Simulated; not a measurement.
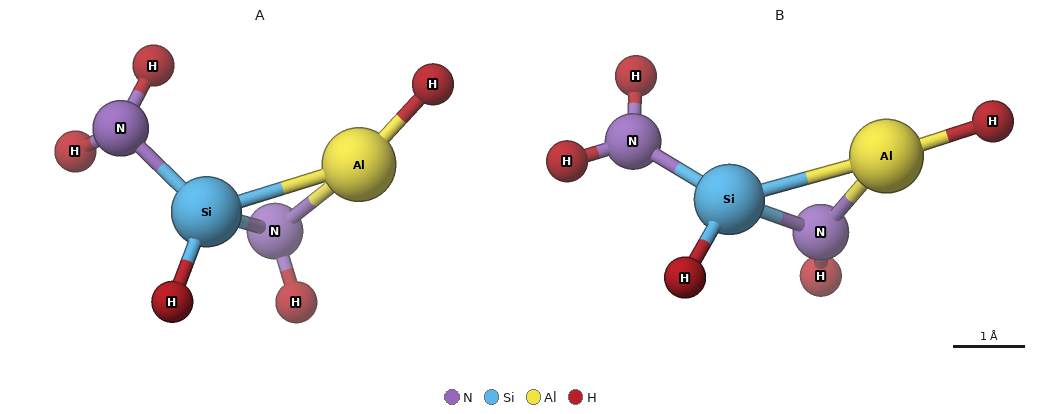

Two geometries of AlSiN₂H₅, drawn at one scale. One is the start of a relaxation, the other its converged end. A ball-and-stick model, seen from a free direction.

The calculation used RKS PBE0/6-31G* in the program. Settings: no spin polarisation; force threshold 0.02 eV/Å; at most 50 steps.

Which of the two is the end point?

Answer. Structure B is the relaxed one. The run was meant to prepare an end point of a later path (hydrogen shift) calculation, from a guessed geometry; whether the relaxed structure still is that end point isn't judged here. The energy falls by 1.585 eV in 17 accepted moves (21 points after the start). Largest force component: 3.1 eV/Å at the start, 0.0052 eV/Å at the end. The line search rejected the trial steps at points 6, 14, 16, 18 of the run, counted from 0. The forces were under the threshold at step 12 (counted from 0), but the run went on from there. The largest move after the best rigid fit is that of an H atom, 0.78 Å. Largest moves by element: H 0.78 Å, N 0.51 Å, Al 0.28 Å, Si 0.19 Å. Near-neighbour distances that change, for instance: Al–N 1.948 → 1.801 Å, H–N 1.091 → 1.009 Å, N–Si 1.820 → 1.761 Å, H–N 1.063 → 1.015 Å. Among the angles between lasting bonds that change: Al–N–H 103.3° → 148.0°, Si–Al–H 147.5° → 177.3°, Si–N–H 102.7° → 130.7°. Cost: 2.7 min on 1 thread of Intel(R) Xeon(R) Platinum 8259CL CPU @ 2.50GHz (Skylake/Cascade Lake), with other jobs on the host, peak memory 0.17 GiB.
